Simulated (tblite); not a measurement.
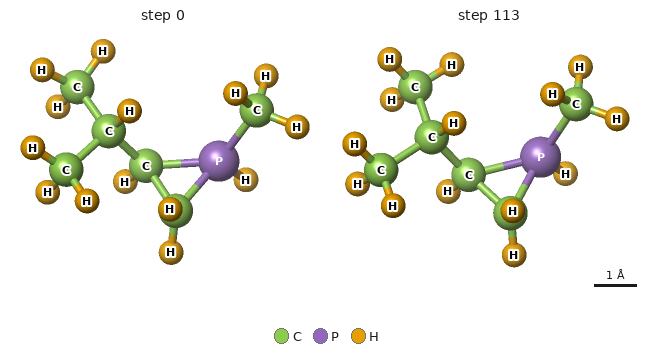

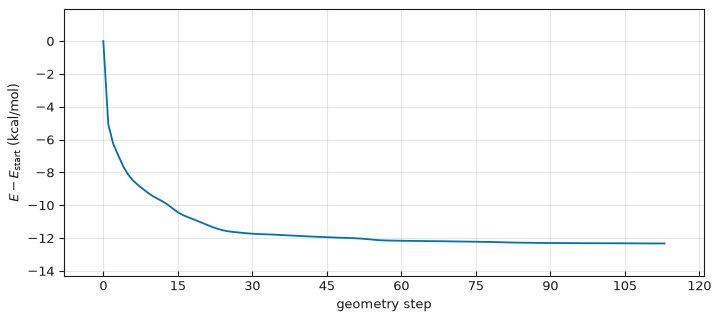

First and last geometry of a relaxation of C6H14P (charge +1), with the history of the run. A ball-and-stick model, seen face on.

Level of theory: GFN2-xTB geometry optimisation, gas phase (tblite 0.8.0). 

### What do the curves and the structures tell?

It converged. The atom that moves furthest after the best rigid fit is an H atom (0.64 Å). Largest moves by element: H 0.64 Å, C 0.29 Å, P 0.18 Å. Near-neighbour distances that change, for instance: C–H 1.136 → 1.086 Å, C–P 1.766 → 1.813 Å, H–P 1.409 → 1.373 Å, C–H 1.106 → 1.084 Å. Bond angles that change, for instance: C–C–C 113.7° → 121.0°, P–C–H 115.4° → 109.1°, H–C–H 114.2° → 108.4°. Among other motions, torsion angles change about C–C by about 20°. After 113 geometry steps the energy has fallen by 12.3 kcal/mol.

```
step  E − E(0), kcal/mol
   0                0.00
   1               -5.07
   2               -6.26
   3               -6.95
   4               -7.62
   5               -8.13
   6               -8.50
   7               -8.76
   8               -9.01
   9               -9.24
  10               -9.45
  15              -10.42
  21              -11.21
  26              -11.62
  32              -11.76
  37              -11.83
  43              -11.92
  48              -11.98
  53              -12.06
  59              -12.15
  64              -12.18
  70              -12.20
  75              -12.22
  80              -12.25
  86              -12.28
  91              -12.30
  97              -12.31
 102              -12.31
 108              -12.32
 113              -12.32
```
